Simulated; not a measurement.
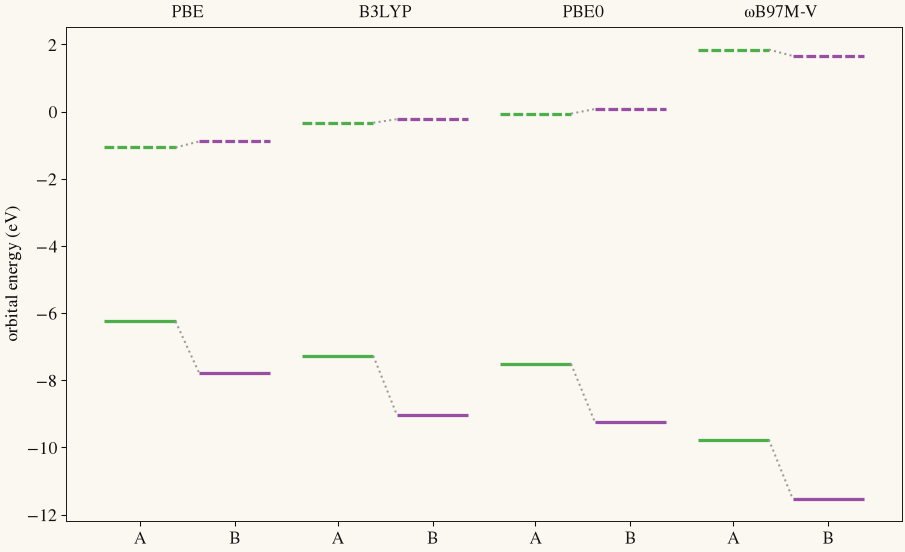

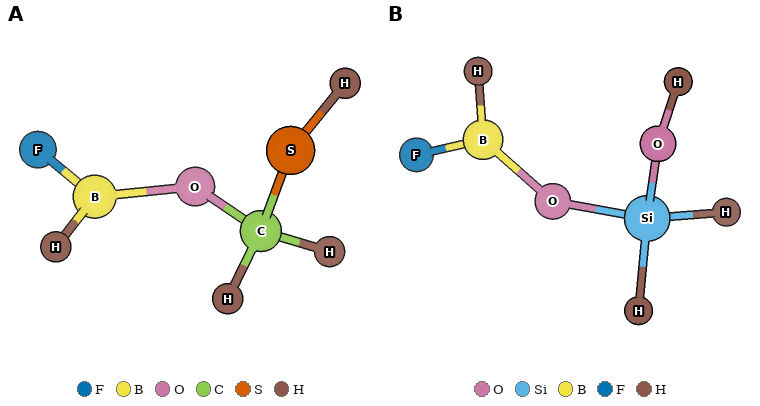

One change: A, CH₄BFOS (SMILES FBOCS), becomes B, BSiH₄O₂F (SMILES O[SiH2]OBF). CH₃S (bound through C) on O is replaced by SiH₃O (bound through Si). HOMO (solid) and LUMO (dashed) computed in def2-TZVPP at PBE0-D4/def2-TZVP geometries, both minima by their frequencies, gas phase. Empty levels above zero depend strongly on the basis.

Question: What does the change do to HOMO and LUMO?

Answer: PBE: the HOMO falls by 1.54 eV, the LUMO rises by 0.18 eV, and the separation goes from 5.18 to 6.91 eV. B3LYP: the HOMO falls by 1.77 eV, the LUMO rises by 0.11 eV, and the separation goes from 6.94 to 8.82 eV. PBE0: the HOMO falls by 1.72 eV, the LUMO rises by 0.14 eV, and the separation goes from 7.46 to 9.32 eV. ωB97M-V: the HOMO falls by 1.75 eV, the LUMO falls by 0.19 eV, and the separation goes from 11.62 to 13.18 eV.

Question: Do the functionals agree on the effect?

Answer: Not on every direction; the HOMO shift lies between −1.77 and −1.54 eV and the LUMO shift between −0.19 and 0.18 eV, while the separations themselves differ by up to 6.4 eV between functionals.

Note: one conformer of each flexible molecule.
